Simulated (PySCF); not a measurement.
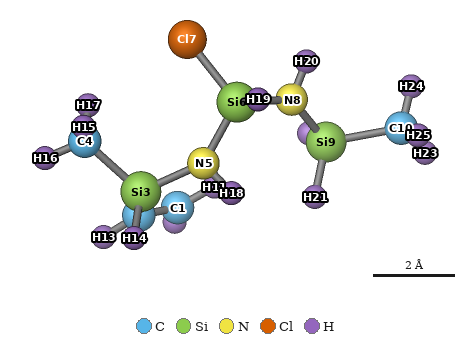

*The input geometry (ball-and-stick view, seen at a tilt; atoms are numbered from 1 in the order of the input).*

Bond lengths as drawn: Cl–Si 2.01 Å, C–C 1.34 Å, C–H 1.09 to 1.10 Å, C–Si 1.89 to 1.91 Å, H–N 1.02 Å, H–Si 1.45 Å and N–Si 1.74 to 1.77 Å.

C4H15ClN2Si3: NMR shielding calculation

System: C4H15ClN2Si3.
Method: GIAO KT3/6-31G* NMR shielding, non-relativistic, gas phase (PySCF 2.14.0).

The geometry comes from this level: GFN1-xTB. Figures and captions count atoms from 1; the log counts them from 0 in places.

## Input file
```
{"job": {"xc": "KT3", "basis": "6-31G*", "kind": "nmr", "pop": false}, "charge": 0, "multiplicity": 1}
C     -1.784273    -1.867493     0.639483
C     -2.568509    -0.845805     0.997523
Si    -2.091729     0.983549     0.922398
C     -3.230073     1.895852    -0.301045
N     -0.415358     1.156985     0.456286
Si     0.635825     1.555660    -0.886585
Cl    -0.420584     1.952272    -2.551426
N      1.750610     0.210562    -1.153405
Si     2.236594    -1.269950    -0.369602
C      4.122026    -1.500870    -0.537349
H     -0.775292    -1.718997     0.266163
H     -2.098546    -2.904848     0.694556
H     -3.563341    -1.123227     1.358645
H     -2.239241     1.548687     2.254994
H     -3.012046     2.967829    -0.367617
H     -4.287935     1.818019    -0.024766
H     -3.157415     1.509074    -1.324004
H      0.173350     0.846157     1.229985
H      1.416477     2.724954    -0.548428
H      2.222968     0.330571    -2.048387
H      1.863082    -1.174234     1.028970
H      1.582921    -2.415146    -0.981639
H      4.483111    -2.434227    -0.090554
H      4.449169    -1.525007    -1.584352
H      4.697275    -0.696221    -0.063559
```

The first line tells a small driver script what to run in PySCF; the rest is the geometry in Å.

Hardware: 1 CPU thread, shared host.

Run as:
```bash
OMP_NUM_THREADS=1 python <driver script> task.json out
```

## The program's output
```
coarse grid: 22264 points
cycle   1  E = -1613.9085188679  dE =  6.181e-01  |g| = 9.510e-01  |ddm| = 4.509e+00
cycle   2  E = -1613.5497110348  dE =  3.588e-01  |g| = 1.506e+00  |ddm| = 2.575e+00
cycle   3  E = -1614.1294326131  dE = -5.797e-01  |g| = 2.076e-01  |ddm| = 1.798e+00
cycle   4  E = -1614.1405418859  dE = -1.111e-02  |g| = 5.440e-02  |ddm| = 2.789e-01
cycle   5  E = -1614.1412970426  dE = -7.552e-04  |g| = 1.823e-02  |ddm| = 7.697e-02
cycle   6  E = -1614.1413629156  dE = -6.587e-05  |g| = 1.108e-02  |ddm| = 2.621e-02
cycle   7  E = -1614.1413977242  dE = -3.481e-05  |g| = 2.139e-03  |ddm| = 1.171e-02
cycle   8  E = -1614.1413990284  dE = -1.304e-06  |g| = 4.791e-04  |ddm| = 2.784e-03
final grid: 194920 points
cycle   9  E = -1613.9175427849  dE = -1.255e-04  |g| = 9.392e-03  |ddm| = 4.909e-02
cycle  10  E = -1613.9175236067  dE =  1.918e-05  |g| = 1.204e-02  |ddm| = 3.102e-02
cycle  11  E = -1613.9175684242  dE = -4.482e-05  |g| = 2.328e-03  |ddm| = 1.845e-02
cycle  12  E = -1613.9175698404  dE = -1.416e-06  |g| = 5.287e-04  |ddm| = 2.784e-03
cycle  13  E = -1613.9175699085  dE = -6.801e-08  |g| = 2.361e-04  |ddm| = 7.390e-04
cycle  14  E = -1613.9175699233  dE = -1.482e-08  |g| = 7.065e-05  |ddm| = 2.755e-04
cycle  15  E = -1613.9175699246  dE = -1.338e-09  |g| = 1.088e-05  |ddm| = 7.512e-05
cycle  16  E = -1613.9175699246  dE = -2.547e-11  |g| = 2.752e-06  |ddm| = 1.599e-05
```

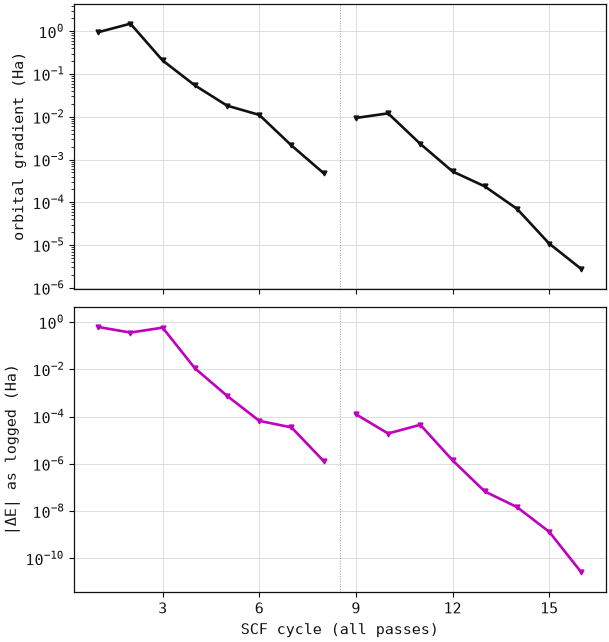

*Convergence of the self-consistent field: orbital gradient and size of the energy change against the SCF cycle. The dotted line marks the change from a coarse to the final integration grid.*

The first 8 cycles use a coarse grid, the final grid takes over at cycle 9, and the field converges after 16 cycles in all.

```
converged SCF energy = -1613.9175699246

GIAO shielding tensors (ppm)
atom      isotropic    diamagn.    paramagn.     s11        s22        s33       span
  0 C       72.874     262.178    -189.304    -27.127     71.296    174.453    201.580
  1 C       71.857     255.908    -184.052    -21.108     65.848    170.830    191.938
  2 Si     417.164     883.659    -466.496    380.515    414.009    456.967     76.452
  3 C      191.510     250.018     -58.508    184.891    194.179    195.460     10.569
  4 N      232.250     329.121     -96.871    217.101    224.784    254.864     37.763
  5 Si     416.843     881.976    -465.134    382.910    420.969    446.650     63.741
  6 Cl     902.876    1151.960    -249.084    823.802    874.088   1010.736    186.934
  7 N      222.262     322.188     -99.926    200.178    208.818    257.790     57.611
  8 Si     433.264     883.498    -450.234    388.508    442.036    469.248     80.740
  9 C      191.759     247.917     -56.157    181.232    194.325    199.721     18.489
 10 H       26.383      39.985     -13.602     23.833     25.992     29.324      5.491
 11 H       26.317      30.810      -4.493     24.763     25.453     28.734      3.971
 12 H       26.400      27.721      -1.320     25.139     26.268     27.794      2.655
 13 H       27.282      30.711      -3.428     23.638     25.294     32.914      9.276
 14 H       31.882      29.577       2.304     27.530     30.704     37.411      9.881
 15 H       32.262      28.006       4.257     27.741     29.127     39.919     12.178
 16 H       31.581      32.108      -0.528     26.885     31.769     36.088      9.203
 17 H       32.504      37.825      -5.321     24.313     31.333     41.865     17.552
 18 H       26.573      30.246      -3.674     22.963     24.246     32.508      9.545
 19 H       32.988      30.640       2.348     23.966     33.094     41.906     17.940
 20 H       27.709      35.383      -7.674     23.567     28.626     30.934      7.367
 21 H       27.384      33.138      -5.753     22.710     26.887     32.557      9.847
 22 H       32.288      27.985       4.303     28.066     29.002     39.798     11.732
 23 H       32.110      28.421       3.689     28.028     30.585     37.718      9.689
 24 H       32.096      29.191       2.906     27.876     30.293     38.120     10.244
```

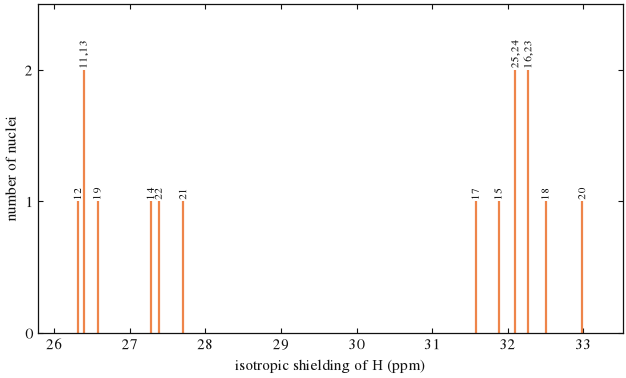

*Isotropic shieldings of the hydrogen nuclei in this fixed geometry, labelled by atom number; shielding grows to the right, so chemical shift grows to the left.*

The least shielded is H12 (26.3 ppm), the most shielded H20 (33.0 ppm).

## Summary

| quantity | value |
| --- | --- |
| outcome | converged |
| total energy | −1613.917570 hartree |
| HOMO | −5.89 eV |
| LUMO | −0.75 eV |
| dipole moment | 1.69 D |
| isotropic shielding, C | 71.9 to 191.8 ppm |
| isotropic shielding, Si | 416.8 to 433.3 ppm |
| isotropic shielding, N | 222.3 to 232.3 ppm |
| isotropic shielding, Cl | 902.9 ppm |
| isotropic shielding, H | 26.3 to 33.0 ppm |
| wall time | 57 s |
| peak memory | 0.85 GiB |

Hardware: one thread of Arm Neoverse V2. The machine was shared with other jobs.
